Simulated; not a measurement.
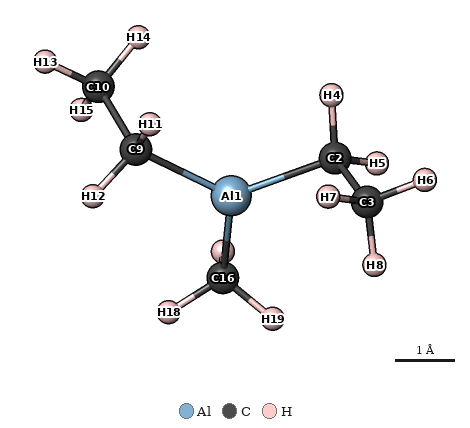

Fig. 1: The structure as given in the input (ball-and-stick view, seen at a tilt; atoms are numbered from 1 in the order of the input). Sticks mark near contacts. Bond lengths as drawn: Al–C 1.96 to 1.97 Å, C–C 1.54 Å and C–H 1.10 to 1.11 Å.

**C5H13Al: one change and its effect**

System: C5H13Al.
Method of run 1: RKS PBE-D4/def2-TZVP.

The geometry comes from this level: PBE0-D4/def2-SVP. Text and figures count atoms from 1; the logs count them from 0 in places.

### The input, run 1
```yaml
crystal:
  periodic: [false, false, false]
  atoms:
    - {symbol: Al, position_ang: [-0.185909, -0.368053, 0.009483]}
    - {symbol: C, position_ang: [1.788636, -0.382733, 0.000362]}
    - {symbol: C, position_ang: [2.400581, -0.339881, 1.407459]}
    - {symbol: H, position_ang: [2.153835, 0.482053, -0.583519]}
    - {symbol: H, position_ang: [2.153212, -1.280520, -0.531007]}
    - {symbol: H, position_ang: [3.503967, -0.335833, 1.387754]}
    - {symbol: H, position_ang: [2.093705, 0.561325, 1.965676]}
    - {symbol: H, position_ang: [2.101174, -1.210295, 2.016218]}
    - {symbol: C, position_ang: [-1.159118, 1.350245, 0.001417]}
    - {symbol: C, position_ang: [-1.647508, 1.768874, -1.392305]}
    - {symbol: H, position_ang: [-0.508675, 2.141312, 0.416702]}
    - {symbol: H, position_ang: [-2.025046, 1.283905, 0.685605]}
    - {symbol: H, position_ang: [-2.191582, 2.728886, -1.377864]}
    - {symbol: H, position_ang: [-0.813181, 1.892951, -2.103982]}
    - {symbol: H, position_ang: [-2.333853, 1.024699, -1.831127]}
    - {symbol: C, position_ang: [-1.179981, -2.061916, 0.000016]}
    - {symbol: H, position_ang: [-1.332867, -2.405742, -1.039657]}
    - {symbol: H, position_ang: [-2.181191, -1.978012, 0.453506]}
    - {symbol: H, position_ang: [-0.636219, -2.871265, 0.515271]}
basis:
  gaussian: {orbitals: def2-TZVP, initial_orbitals: start.molden}
hamiltonian: {xc: pbe, dispersion: d4}
scf: {omitted_lower_state_checks: [starts]}
output: {orbitals: {seedname: orbitals}}
```

Command:
```bash
dft run in.yaml --threads 2 --pin off --events-out ev --progress --plain --max-ram 32768MiB --backend cuda --devices 0, --max-vram 18GiB
```

Hardware: 2 CPU threads, shared host.

### Output (run 1)
```
Functional definition: PBE
  parameter kappa = 0.804
  parameter beta = 0.06672455060314922
  exchange = pbe_x(kappa = kappa, mu = beta*pi^2/3)
  correlation = pbe_c(beta = beta)
these checks for a lower state are left out or cut short: starts
1731 factors; their error is unknown
mean field evaluation 1: about -11984.9051 eV, gradient 1.1e1 eV
mean field evaluation 2: about -11985.0246 eV, gradient 1.2e-1 eV
mean field evaluation 4: about -11984.9704 eV, gradient 5.2e-4 eV
mean field -11984.97035188 eV, -440.4395367270 hartree, gradient 1.3e-5 eV, S^2 0.000000; 0 other end points of the search recorded, 0 dependent functions left out
reference -11984.97041000 eV, -440.4395388627 hartree; 28, 28 occupied and 242, 242 virtual orbitals, 1731 factors
Total energy: -11985.32303398 eV, -440.4524975551 hartree
Checks for a lower state left out: starts
```

For run 2 the input was changed thus:
```diff
-  gaussian: {orbitals: def2-TZVP, initial_orbitals: start.molden}
+  gaussian: {orbitals: def2-SVP, initial_orbitals: start.molden}
```

What does this change do to the results?

The total energy of run 2 is 191.5 kcal/mol higher, which measures the change of settings and not a stability. The HOMO goes from −5.66 to −5.59 eV. The LUMO goes from −1.35 to −1.26 eV. The basis functions go from 270 to 153.

### Output (run 2)
```
Functional definition: PBE
  parameter kappa = 0.804
  parameter beta = 0.06672455060314922
  exchange = pbe_x(kappa = kappa, mu = beta*pi^2/3)
  correlation = pbe_c(beta = beta)
these checks for a lower state are left out or cut short: starts
1737 factors; their error is unknown
mean field evaluation 1: about -11976.5319 eV, gradient 8.6e0 eV
mean field evaluation 2: about -11976.7419 eV, gradient 1.5e-1 eV
mean field evaluation 4: about -11976.6650 eV, gradient 2.9e-4 eV
mean field -11976.66501239 eV, -440.1343211302 hartree, gradient 8.4e-6 eV, S^2 0.000000; 0 other end points of the search recorded, 0 dependent functions left out
reference -11976.66505519 eV, -440.1343227031 hartree; 28, 28 occupied and 125, 125 virtual orbitals, 1737 factors
Total energy: -11977.01767917 eV, -440.1472813955 hartree
Checks for a lower state left out: starts
```

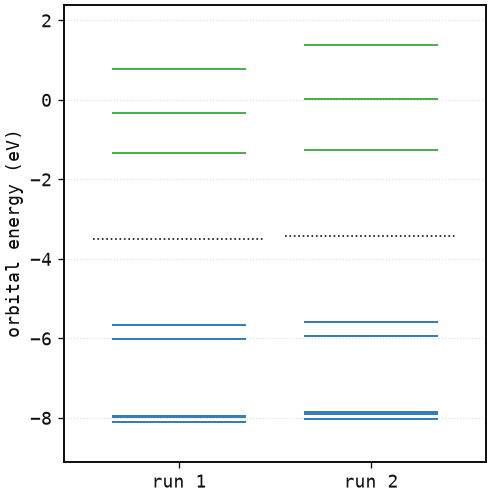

Fig. 2: The five highest filled and three lowest empty orbital energies of the two runs; the dotted lines part filled from empty levels. The HOMO–LUMO gap is 4.31 eV in run 1 and 4.32 eV in run 2.

### The two runs side by side

| quantity | run 1 | run 2 |
| --- | --- | --- |
| outcome | converged | converged |
| total energy (hartree) | −440.452498 | −440.147281 |
| HOMO (eV) | −5.66 | −5.59 |
| LUMO (eV) | −1.35 | −1.26 |
| basis functions | 270 | 153 |
| wall time (shared host) | 7 s | 5.5 s |

Hardware used for the timed runs behind this: one NVIDIA H100 GPU, with 2 threads of AMD EPYC 7R13. The machines and some GPUs were shared with other jobs. The program was a development build.
